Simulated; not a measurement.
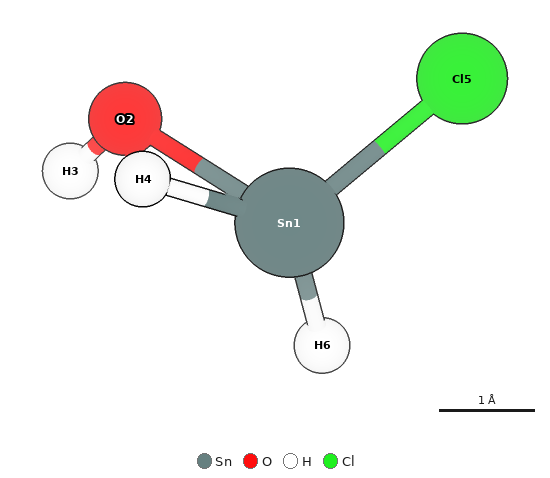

*The starting structure (ball-and-stick view, seen at a tilt; atoms are numbered from 1 in the order of the input). Sticks mark near contacts.*

Run report: SnH$_{3}$ClO, molecular dynamics (part 1 of 5)

System: SnH$_{3}$ClO.
Method: RKS PBE-D4/def2-SVP.

It belongs to a series of runs on one base structure; here: dynamics from the highest image of the converged band. Figures and captions count atoms from 1; the log counts them from 0 in places.

**The input**
```yaml
crystal:
  periodic: [false, false, false]
  atoms:
    - { symbol: Sn, position_ang: [0.231956, -0.006461, -0.336809] }
    - { symbol: O, position_ang: [0.82107, 0.212319, 1.745306] }
    - { symbol: H, position_ang: [0.704078, -0.615545, 2.261344] }
    - { symbol: H, position_ang: [1.813598, 0.018683, 0.471151] }
    - { symbol: Cl, position_ang: [-1.050668, 1.956953, -0.785443] }
    - { symbol: H, position_ang: [-0.945935, -1.300548, -0.428147] }
basis:
  gaussian: { orbitals: def2-SVP }
hamiltonian:
  xc: pbe
  dispersion: d4
md:
  timestep: 0.5
  n_steps: 200
  ensemble: nve
  temperature: 100.0
  initial_velocities: maxwell_boltzmann
  seed: 6497
```

Run on 2 threads of Arm Neoverse V1, 24 GiB of memory available, shared host.

Command:
```bash
dft run input.yaml --threads 2 --pin off --max-ram 3072MiB --backend cpu --events-out ev --progress --plain --runs-dir out
```

**Output**
```
Engine: dft, aarch64-unknown-linux-gnu
Functional definition: PBE
  parameter kappa = 0.804
  parameter beta = 0.06672455060314922
  exchange = pbe_x(kappa = kappa, mu = beta*pi^2/3)
  correlation = pbe_c(beta = beta)
803 factors; their error is unknown
mean field evaluation 1: about -20427.9703 eV, gradient 6.3e1 eV
mean field evaluation 2: about -20265.9197 eV, gradient 2.1e2 eV
mean field evaluation 4: about -20432.9193 eV, gradient 3.3e1 eV
mean field evaluation 8: about -20436.2025 eV, gradient 1.8e-1 eV
mean field evaluation 16: about -20436.1822 eV, gradient 3.8e-4 eV
mean field -20436.18219194 eV, -751.0158434119 hartree, gradient 5.2e-5 eV, S^2 0.000000; 0 other end points of the search recorded, 0 dependent functions left out
the calculation of the forces begins
reference -20436.18222735 eV, -751.0158447134 hartree; 25, 25 occupied and 48, 48 virtual orbitals, 803 factors
md step     0: t =     0.00 fs  T =   100.0 K  F+E_penalty+E_count = -20436.29337421 eV  E_kin = 0.051704 eV  conserved = -20436.24167021 eV  (27 SCF iters)
these checks for a lower state are left out or cut short: starts, cluster_reference, orbital_swaps, neighbouring_geometries, increment
803 factors; their error is unknown
mean field -20436.18194851 eV, -751.0158344659 hartree, gradient 1.4e-5 eV, S^2 0.000000; 0 other end points of the search recorded, 0 dependent functions left out
the calculation of the forces begins
reference -20436.18198393 eV, -751.0158357679 hartree; 25, 25 occupied and 48, 48 virtual orbitals, 803 factors
md step     1: t =     0.50 fs  T =    99.5 K  F+E_penalty+E_count = -20436.29312101 eV  E_kin = 0.051453 eV  conserved = -20436.24166821 eV  (29 SCF iters)
[... from here on the SCF iterations and repeated set-up lines of each step are left out, up to the last step ...]
md step     2: t =     1.00 fs  T =    98.3 K  F+E_penalty+E_count = -20436.29250800 eV  E_kin = 0.050844 eV  conserved = -20436.24166370 eV  (29 SCF iters)
md step     3: t =     1.50 fs  T =    96.6 K  F+E_penalty+E_count = -20436.29160337 eV  E_kin = 0.049946 eV  conserved = -20436.24165779 eV  (29 SCF iters)
md step     4: t =     2.00 fs  T =    94.5 K  F+E_penalty+E_count = -20436.29049725 eV  E_kin = 0.048845 eV  conserved = -20436.24165189 eV  (29 SCF iters)
md step     5: t =     2.50 fs  T =    92.1 K  F+E_penalty+E_count = -20436.28928193 eV  E_kin = 0.047635 eV  conserved = -20436.24164689 eV  (29 SCF iters)
md step     6: t =     3.00 fs  T =    89.7 K  F+E_penalty+E_count = -20436.28803790 eV  E_kin = 0.046395 eV  conserved = -20436.24164291 eV  (29 SCF iters)
md step     7: t =     3.50 fs  T =    87.4 K  F+E_penalty+E_count = -20436.28682967 eV  E_kin = 0.045190 eV  conserved = -20436.24163970 eV  (29 SCF iters)
md step     8: t =     4.00 fs  T =    85.2 K  F+E_penalty+E_count = -20436.28571011 eV  E_kin = 0.044073 eV  conserved = -20436.24163667 eV  (29 SCF iters)
md step     9: t =     4.50 fs  T =    83.4 K  F+E_penalty+E_count = -20436.28472936 eV  E_kin = 0.043096 eV  conserved = -20436.24163337 eV  (29 SCF iters)
md step    10: t =     5.00 fs  T =    81.8 K  F+E_penalty+E_count = -20436.28394160 eV  E_kin = 0.042312 eV  conserved = -20436.24162978 eV  (29 SCF iters)
md step    11: t =     5.50 fs  T =    80.8 K  F+E_penalty+E_count = -20436.28340487 eV  E_kin = 0.041779 eV  conserved = -20436.24162637 eV  (29 SCF iters)
md step    12: t =     6.00 fs  T =    80.4 K  F+E_penalty+E_count = -20436.28317384 eV  E_kin = 0.041550 eV  conserved = -20436.24162400 eV  (29 SCF iters)
md step    13: t =     6.50 fs  T =    80.6 K  F+E_penalty+E_count = -20436.28328767 eV  E_kin = 0.041665 eV  conserved = -20436.24162315 eV  (29 SCF iters)
md step    14: t =     7.00 fs  T =    81.5 K  F+E_penalty+E_count = -20436.28376058 eV  E_kin = 0.042136 eV  conserved = -20436.24162411 eV  (29 SCF iters)
md step    15: t =     7.50 fs  T =    83.1 K  F+E_penalty+E_count = -20436.28457853 eV  E_kin = 0.042952 eV  conserved = -20436.24162643 eV  (29 SCF iters)
md step    16: t =     8.00 fs  T =    85.2 K  F+E_penalty+E_count = -20436.28570636 eV  E_kin = 0.044077 eV  conserved = -20436.24162910 eV  (29 SCF iters)
md step    17: t =     8.50 fs  T =    87.9 K  F+E_penalty+E_count = -20436.28710411 eV  E_kin = 0.045473 eV  conserved = -20436.24163071 eV  (29 SCF iters)
md step    18: t =     9.00 fs  T =    91.1 K  F+E_penalty+E_count = -20436.28874862 eV  E_kin = 0.047119 eV  conserved = -20436.24163006 eV  (29 SCF iters)
md step    19: t =     9.50 fs  T =    94.8 K  F+E_penalty+E_count = -20436.29065345 eV  E_kin = 0.049027 eV  conserved = -20436.24162638 eV  (28 SCF iters)
md step    20: t =    10.00 fs  T =    99.1 K  F+E_penalty+E_count = -20436.29288132 eV  E_kin = 0.051262 eV  conserved = -20436.24161945 eV  (28 SCF iters)
md step    21: t =    10.50 fs  T =   104.3 K  F+E_penalty+E_count = -20436.29554626 eV  E_kin = 0.053936 eV  conserved = -20436.24160997 eV  (28 SCF iters)
md step    22: t =    11.00 fs  T =   110.6 K  F+E_penalty+E_count = -20436.29880478 eV  E_kin = 0.057206 eV  conserved = -20436.24159855 eV  (28 SCF iters)
md step    23: t =    11.50 fs  T =   118.5 K  F+E_penalty+E_count = -20436.30284378 eV  E_kin = 0.061258 eV  conserved = -20436.24158597 eV  (27 SCF iters)
md step    24: t =    12.00 fs  T =   128.2 K  F+E_penalty+E_count = -20436.30786912 eV  E_kin = 0.066297 eV  conserved = -20436.24157257 eV  (28 SCF iters)
md step    25: t =    12.50 fs  T =   140.3 K  F+E_penalty+E_count = -20436.31410102 eV  E_kin = 0.072543 eV  conserved = -20436.24155819 eV  (29 SCF iters)
md step    26: t =    13.00 fs  T =   155.2 K  F+E_penalty+E_count = -20436.32177674 eV  E_kin = 0.080234 eV  conserved = -20436.24154244 eV  (29 SCF iters)
md step    27: t =    13.50 fs  T =   173.4 K  F+E_penalty+E_count = -20436.33115621 eV  E_kin = 0.089631 eV  conserved = -20436.24152517 eV  (29 SCF iters)
md step    28: t =    14.00 fs  T =   195.4 K  F+E_penalty+E_count = -20436.34252488 eV  E_kin = 0.101018 eV  conserved = -20436.24150669 eV  (29 SCF iters)
md step    29: t =    14.50 fs  T =   221.8 K  F+E_penalty+E_count = -20436.35618925 eV  E_kin = 0.114701 eV  conserved = -20436.24148791 eV  (28 SCF iters)
md step    30: t =    15.00 fs  T =   253.4 K  F+E_penalty+E_count = -20436.37246393 eV  E_kin = 0.130994 eV  conserved = -20436.24147004 eV  (28 SCF iters)
md step    31: t =    15.50 fs  T =   290.5 K  F+E_penalty+E_count = -20436.39165363 eV  E_kin = 0.150199 eV  conserved = -20436.24145429 eV  (27 SCF iters)
md step    32: t =    16.00 fs  T =   333.8 K  F+E_penalty+E_count = -20436.41403574 eV  E_kin = 0.172594 eV  conserved = -20436.24144147 eV  (28 SCF iters)
md step    33: t =    16.50 fs  T =   383.8 K  F+E_penalty+E_count = -20436.43984891 eV  E_kin = 0.198417 eV  conserved = -20436.24143178 eV  (28 SCF iters)
md step    34: t =    17.00 fs  T =   440.7 K  F+E_penalty+E_count = -20436.46929118 eV  E_kin = 0.227866 eV  conserved = -20436.24142516 eV  (27 SCF iters)
md step    35: t =    17.50 fs  T =   505.0 K  F+E_penalty+E_count = -20436.50252509 eV  E_kin = 0.261104 eV  conserved = -20436.24142123 eV  (27 SCF iters, 3 dispersion substeps)
md step    36: t =    18.00 fs  T =   576.9 K  F+E_penalty+E_count = -20436.53968582 eV  E_kin = 0.298266 eV  conserved = -20436.24142001 eV  (26 SCF iters, 3 dispersion substeps)
md step    37: t =    18.50 fs  T =   656.5 K  F+E_penalty+E_count = -20436.58088367 eV  E_kin = 0.339461 eV  conserved = -20436.24142240 eV  (28 SCF iters, 3 dispersion substeps)
md step    38: t =    19.00 fs  T =   744.2 K  F+E_penalty+E_count = -20436.62619439 eV  E_kin = 0.384764 eV  conserved = -20436.24143020 eV  (28 SCF iters, 3 dispersion substeps)
md step    39: t =    19.50 fs  T =   839.8 K  F+E_penalty+E_count = -20436.67563481 eV  E_kin = 0.434189 eV  conserved = -20436.24144600 eV  (28 SCF iters, 3 dispersion substeps)
md step    40: t =    20.00 fs  T =   943.2 K  F+E_penalty+E_count = -20436.72912551 eV  E_kin = 0.487653 eV  conserved = -20436.24147283 eV  (28 SCF iters, 3 dispersion substeps)
md step    41: t =    20.50 fs  T =  1053.9 K  F+E_penalty+E_count = -20436.78644587 eV  E_kin = 0.544932 eV  conserved = -20436.24151384 eV  (27 SCF iters, 3 dispersion substeps)
md step    42: t =    21.00 fs  T =  1171.3 K  F+E_penalty+E_count = -20436.84718942 eV  E_kin = 0.605618 eV  conserved = -20436.24157123 eV  (27 SCF iters, 3 dispersion substeps)
md step    43: t =    21.50 fs  T =  1294.1 K  F+E_penalty+E_count = -20436.91073513 eV  E_kin = 0.669091 eV  conserved = -20436.24164401 eV  (28 SCF iters, 3 dispersion substeps)
md step    44: t =    22.00 fs  T =  1420.6 K  F+E_penalty+E_count = -20436.97625645 eV  E_kin = 0.734528 eV  conserved = -20436.24172829 eV  (27 SCF iters, 3 dispersion substeps)
md step    45: t =    22.50 fs  T =  1549.1 K  F+E_penalty+E_count = -20437.04276911 eV  E_kin = 0.800950 eV  conserved = -20436.24181915 eV  (27 SCF iters, 3 dispersion substeps)
md step    46: t =    23.00 fs  T =  1677.4 K  F+E_penalty+E_count = -20437.10919294 eV  E_kin = 0.867280 eV  conserved = -20436.24191294 eV  (28 SCF iters, 3 dispersion substeps)
md step    47: t =    23.50 fs  T =  1803.3 K  F+E_penalty+E_count = -20437.17440524 eV  E_kin = 0.932400 eV  conserved = -20436.24200544 eV  (27 SCF iters, 3 dispersion substeps)
md step    48: t =    24.00 fs  T =  1924.8 K  F+E_penalty+E_count = -20437.23729871 eV  E_kin = 0.995207 eV  conserved = -20436.24209166 eV  (26 SCF iters, 3 dispersion substeps)
md step    49: t =    24.50 fs  T =  2039.8 K  F+E_penalty+E_count = -20437.29684370 eV  E_kin = 1.054675 eV  conserved = -20436.24216858 eV  (26 SCF iters, 3 dispersion substeps)
md step    50: t =    25.00 fs  T =  2146.6 K  F+E_penalty+E_count = -20437.35213014 eV  E_kin = 1.109896 eV  conserved = -20436.24223384 eV  (26 SCF iters, 3 dispersion substeps)
md step    51: t =    25.50 fs  T =  2243.8 K  F+E_penalty+E_count = -20437.40239744 eV  E_kin = 1.160112 eV  conserved = -20436.24228585 eV  (26 SCF iters, 3 dispersion substeps)
md step    52: t =    26.00 fs  T =  2330.1 K  F+E_penalty+E_count = -20437.44705888 eV  E_kin = 1.204735 eV  conserved = -20436.24232353 eV  (26 SCF iters, 3 dispersion substeps)
md step    53: t =    26.50 fs  T =  2404.8 K  F+E_penalty+E_count = -20437.48571210 eV  E_kin = 1.243364 eV  conserved = -20436.24234824 eV  (26 SCF iters, 3 dispersion substeps)
md step    54: t =    27.00 fs  T =  2467.5 K  F+E_penalty+E_count = -20437.51813462 eV  E_kin = 1.275775 eV  conserved = -20436.24235914 eV  (26 SCF iters, 3 dispersion substeps)
md step    55: t =    27.50 fs  T =  2518.0 K  F+E_penalty+E_count = -20437.54428873 eV  E_kin = 1.301931 eV  conserved = -20436.24235756 eV  (26 SCF iters, 3 dispersion substeps)
md step    56: t =    28.00 fs  T =  2556.8 K  F+E_penalty+E_count = -20437.56430542 eV  E_kin = 1.321959 eV  conserved = -20436.24234622 eV  (26 SCF iters, 3 dispersion substeps)
md step    57: t =    28.50 fs  T =  2584.2 K  F+E_penalty+E_count = -20437.57844943 eV  E_kin = 1.336122 eV  conserved = -20436.24232738 eV  (26 SCF iters, 3 dispersion substeps)
md step    58: t =    29.00 fs  T =  2600.9 K  F+E_penalty+E_count = -20437.58708340 eV  E_kin = 1.344779 eV  conserved = -20436.24230400 eV  (26 SCF iters, 3 dispersion substeps)
md step    59: t =    29.50 fs  T =  2607.8 K  F+E_penalty+E_count = -20437.59062458 eV  E_kin = 1.348345 eV  conserved = -20436.24227911 eV  (26 SCF iters, 3 dispersion substeps)
md step    60: t =    30.00 fs  T =  2605.7 K  F+E_penalty+E_count = -20437.58949904 eV  E_kin = 1.347244 eV  conserved = -20436.24225494 eV  (26 SCF iters, 3 dispersion substeps)
md step    61: t =    30.50 fs  T =  2595.3 K  F+E_penalty+E_count = -20437.58411407 eV  E_kin = 1.341883 eV  conserved = -20436.24223137 eV  (27 SCF iters, 3 dispersion substeps)
md step    62: t =    31.00 fs  T =  2577.4 K  F+E_penalty+E_count = -20437.57485240 eV  E_kin = 1.332643 eV  conserved = -20436.24220979 eV  (26 SCF iters, 3 dispersion substeps)
md step    63: t =    31.50 fs  T =  2552.7 K  F+E_penalty+E_count = -20437.56205720 eV  E_kin = 1.319866 eV  conserved = -20436.24219115 eV  (26 SCF iters, 3 dispersion substeps)
md step    64: t =    32.00 fs  T =  2521.8 K  F+E_penalty+E_count = -20437.54602365 eV  E_kin = 1.303850 eV  conserved = -20436.24217370 eV  (26 SCF iters, 3 dispersion substeps)
md step    65: t =    32.50 fs  T =  2485.0 K  F+E_penalty+E_count = -20437.52701287 eV  E_kin = 1.284855 eV  conserved = -20436.24215784 eV  (26 SCF iters, 3 dispersion substeps)
md step    66: t =    33.00 fs  T =  2442.9 K  F+E_penalty+E_count = -20437.50524648 eV  E_kin = 1.263100 eV  conserved = -20436.24214619 eV  (26 SCF iters, 3 dispersion substeps)
md step    67: t =    33.50 fs  T =  2395.8 K  F+E_penalty+E_count = -20437.48087867 eV  E_kin = 1.238740 eV  conserved = -20436.24213832 eV  (26 SCF iters, 3 dispersion substeps)
md step    68: t =    34.00 fs  T =  2343.8 K  F+E_penalty+E_count = -20437.45399489 eV  E_kin = 1.211862 eV  conserved = -20436.24213241 eV  (26 SCF iters, 3 dispersion substeps)
md step    69: t =    34.50 fs  T =  2287.1 K  F+E_penalty+E_count = -20437.42462773 eV  E_kin = 1.182498 eV  conserved = -20436.24212940 eV  (26 SCF iters, 3 dispersion substeps)
md step    70: t =    35.00 fs  T =  2225.4 K  F+E_penalty+E_count = -20437.39275279 eV  E_kin = 1.150623 eV  conserved = -20436.24213001 eV  (26 SCF iters, 3 dispersion substeps)
md step    71: t =    35.50 fs  T =  2158.8 K  F+E_penalty+E_count = -20437.35829111 eV  E_kin = 1.116161 eV  conserved = -20436.24213058 eV  (26 SCF iters, 3 dispersion substeps)
md step    72: t =    36.00 fs  T =  2086.9 K  F+E_penalty+E_count = -20437.32115015 eV  E_kin = 1.079022 eV  conserved = -20436.24212860 eV  (26 SCF iters, 3 dispersion substeps)
md step    73: t =    36.50 fs  T =  2009.8 K  F+E_penalty+E_count = -20437.28126120 eV  E_kin = 1.039137 eV  conserved = -20436.24212389 eV  (26 SCF iters, 3 dispersion substeps)
md step    74: t =    37.00 fs  T =  1927.3 K  F+E_penalty+E_count = -20437.23859260 eV  E_kin = 0.996476 eV  conserved = -20436.24211623 eV  (26 SCF iters, 3 dispersion substeps)
md step    75: t =    37.50 fs  T =  1839.4 K  F+E_penalty+E_count = -20437.19316145 eV  E_kin = 0.951057 eV  conserved = -20436.24210429 eV  (26 SCF iters, 3 dispersion substeps)
md step    76: t =    38.00 fs  T =  1746.4 K  F+E_penalty+E_count = -20437.14505363 eV  E_kin = 0.902967 eV  conserved = -20436.24208688 eV  (26 SCF iters, 3 dispersion substeps)
md step    77: t =    38.50 fs  T =  1648.6 K  F+E_penalty+E_count = -20437.09443923 eV  E_kin = 0.852375 eV  conserved = -20436.24206375 eV  (26 SCF iters, 3 dispersion substeps)
md step    78: t =    39.00 fs  T =  1546.4 K  F+E_penalty+E_count = -20437.04158092 eV  E_kin = 0.799546 eV  conserved = -20436.24203469 eV  (26 SCF iters, 3 dispersion substeps)
md step    79: t =    39.50 fs  T =  1440.6 K  F+E_penalty+E_count = -20436.98684881 eV  E_kin = 0.744851 eV  conserved = -20436.24199799 eV  (26 SCF iters, 3 dispersion substeps)
md step    80: t =    40.00 fs  T =  1332.2 K  F+E_penalty+E_count = -20436.93074937 eV  E_kin = 0.688798 eV  conserved = -20436.24195138 eV  (26 SCF iters, 3 dispersion substeps)
md step    81: t =    40.50 fs  T =  1222.5 K  F+E_penalty+E_count = -20436.87395720 eV  E_kin = 0.632063 eV  conserved = -20436.24189386 eV  (26 SCF iters, 3 dispersion substeps)
md step    82: t =    41.00 fs  T =  1113.1 K  F+E_penalty+E_count = -20436.81733250 eV  E_kin = 0.575507 eV  conserved = -20436.24182560 eV  (28 SCF iters, 3 dispersion substeps)
md step    83: t =    41.50 fs  T =  1006.1 K  F+E_penalty+E_count = -20436.76191784 eV  E_kin = 0.520169 eV  conserved = -20436.24174840 eV  (26 SCF iters, 3 dispersion substeps)
md step    84: t =    42.00 fs  T =   903.7 K  F+E_penalty+E_count = -20436.70890783 eV  E_kin = 0.467242 eV  conserved = -20436.24166602 eV  (26 SCF iters, 3 dispersion substeps)
md step    85: t =    42.50 fs  T =   808.5 K  F+E_penalty+E_count = -20436.65958895 eV  E_kin = 0.418005 eV  conserved = -20436.24158367 eV  (26 SCF iters, 3 dispersion substeps)
md step    86: t =    43.00 fs  T =   722.9 K  F+E_penalty+E_count = -20436.61525475 eV  E_kin = 0.373747 eV  conserved = -20436.24150753 eV  (26 SCF iters, 3 dispersion substeps)
md step    87: t =    43.50 fs  T =   649.2 K  F+E_penalty+E_count = -20436.57710646 eV  E_kin = 0.335663 eV  conserved = -20436.24144372 eV  (27 SCF iters, 3 dispersion substeps)
md step    88: t =    44.00 fs  T =   589.4 K  F+E_penalty+E_count = -20436.54615418 eV  E_kin = 0.304757 eV  conserved = -20436.24139749 eV  (27 SCF iters, 3 dispersion substeps)
md step    89: t =    44.50 fs  T =   545.0 K  F+E_penalty+E_count = -20436.52313353 eV  E_kin = 0.281762 eV  conserved = -20436.24137195 eV  (27 SCF iters, 3 dispersion substeps)
md step    90: t =    45.00 fs  T =   516.6 K  F+E_penalty+E_count = -20436.50845220 eV  E_kin = 0.267084 eV  conserved = -20436.24136831 eV  (27 SCF iters, 3 dispersion substeps)
md step    91: t =    45.50 fs  T =   504.4 K  F+E_penalty+E_count = -20436.50217093 eV  E_kin = 0.260786 eV  conserved = -20436.24138513 eV  (27 SCF iters, 3 dispersion substeps)
md step    92: t =    46.00 fs  T =   507.9 K  F+E_penalty+E_count = -20436.50402155 eV  E_kin = 0.262602 eV  conserved = -20436.24141968 eV  (27 SCF iters, 3 dispersion substeps)
md step    93: t =    46.50 fs  T =   526.0 K  F+E_penalty+E_count = -20436.51345279 eV  E_kin = 0.271985 eV  conserved = -20436.24146772 eV  (27 SCF iters, 3 dispersion substeps)
md step    94: t =    47.00 fs  T =   557.4 K  F+E_penalty+E_count = -20436.52969709 eV  E_kin = 0.288173 eV  conserved = -20436.24152442 eV  (27 SCF iters, 3 dispersion substeps)
md step    95: t =    47.50 fs  T =   600.1 K  F+E_penalty+E_count = -20436.55184758 eV  E_kin = 0.310262 eV  conserved = -20436.24158540 eV  (27 SCF iters, 3 dispersion substeps)
md step    96: t =    48.00 fs  T =   652.3 K  F+E_penalty+E_count = -20436.57893429 eV  E_kin = 0.337289 eV  conserved = -20436.24164547 eV  (27 SCF iters, 3 dispersion substeps)
md step    97: t =    48.50 fs  T =   712.3 K  F+E_penalty+E_count = -20436.60999906 eV  E_kin = 0.368298 eV  conserved = -20436.24170106 eV  (26 SCF iters, 3 dispersion substeps)
md step    98: t =    49.00 fs  T =   778.3 K  F+E_penalty+E_count = -20436.64415669 eV  E_kin = 0.402407 eV  conserved = -20436.24174961 eV  (26 SCF iters, 3 dispersion substeps)
md step    99: t =    49.50 fs  T =   848.8 K  F+E_penalty+E_count = -20436.68064014 eV  E_kin = 0.438851 eV  conserved = -20436.24178954 eV  (26 SCF iters, 3 dispersion substeps)
md step   100: t =    50.00 fs  T =   922.6 K  F+E_penalty+E_count = -20436.71882539 eV  E_kin = 0.477005 eV  conserved = -20436.24182072 eV  (26 SCF iters, 3 dispersion substeps)
md step   101: t =    50.50 fs  T =   998.7 K  F+E_penalty+E_count = -20436.75823324 eV  E_kin = 0.516389 eV  conserved = -20436.24184433 eV  (26 SCF iters, 3 dispersion substeps)
md step   102: t =    51.00 fs  T =  1076.6 K  F+E_penalty+E_count = -20436.79851055 eV  E_kin = 0.556648 eV  conserved = -20436.24186243 eV  (26 SCF iters, 3 dispersion substeps)
md step   103: t =    51.50 fs  T =  1155.7 K  F+E_penalty+E_count = -20436.83939776 eV  E_kin = 0.597521 eV  conserved = -20436.24187713 eV  (26 SCF iters, 3 dispersion substeps)
md step   104: t =    52.00 fs  T =  1235.5 K  F+E_penalty+E_count = -20436.88069224 eV  E_kin = 0.638802 eV  conserved = -20436.24189047 eV  (26 SCF iters, 3 dispersion substeps)
md step   105: t =    52.50 fs  T =  1315.8 K  F+E_penalty+E_count = -20436.92221553 eV  E_kin = 0.680312 eV  conserved = -20436.24190357 eV  (26 SCF iters, 3 dispersion substeps)
md step   106: t =    53.00 fs  T =  1396.2 K  F+E_penalty+E_count = -20436.96379192 eV  E_kin = 0.721875 eV  conserved = -20436.24191705 eV  (26 SCF iters, 3 dispersion substeps)
md step   107: t =    53.50 fs  T =  1476.3 K  F+E_penalty+E_count = -20437.00523838 eV  E_kin = 0.763307 eV  conserved = -20436.24193093 eV  (26 SCF iters, 3 dispersion substeps)
```

Cost: the PBE-D4/def2-SVP dynamics run behind this (6 atoms in its input) took 3.3 min of wall time on 2 threads of Arm Neoverse V1. The machine was shared with other jobs. The program was a development build.
